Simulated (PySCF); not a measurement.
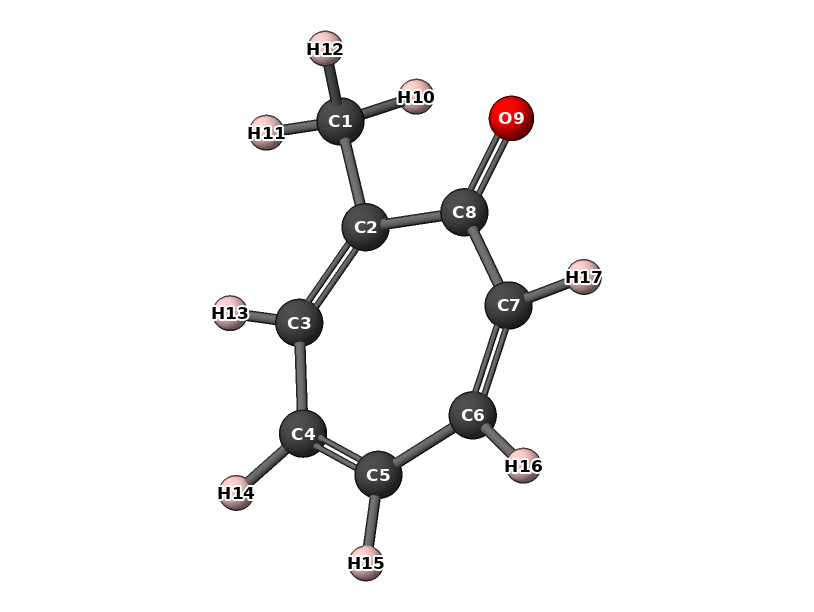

The questions are on isotropic NMR shieldings of the C atoms. The computed structure is the end point of a PBE0-D3(BJ)/def2-SVP optimisation. No frequency run is at hand to confirm it as a minimum. Method: GIAO PBE0/pcSseg-1 NMR shielding, non-relativistic, gas phase (PySCF 2.14.0).

Which C atom is the most shielded (lowest chemical shift)?

C1 (156.9 ppm).

Which C atom is the least shielded (highest chemical shift)?

C8 (−1.3 ppm).

How wide is the range of C shifts?

158.2 ppm.

List the isotropic NMR shieldings of the C atoms.

```tsv
atom	σ (ppm)
C1	156.9
C2	19.1
C3	46.5
C4	43.9
C5	46.0
C6	44.9
C7	34.9
C8	−1.3
```

The PBE0/pcSseg-1 NMR shielding run behind this (17 atoms in its input) took 28 s (wall time) on one thread (processor not recorded).
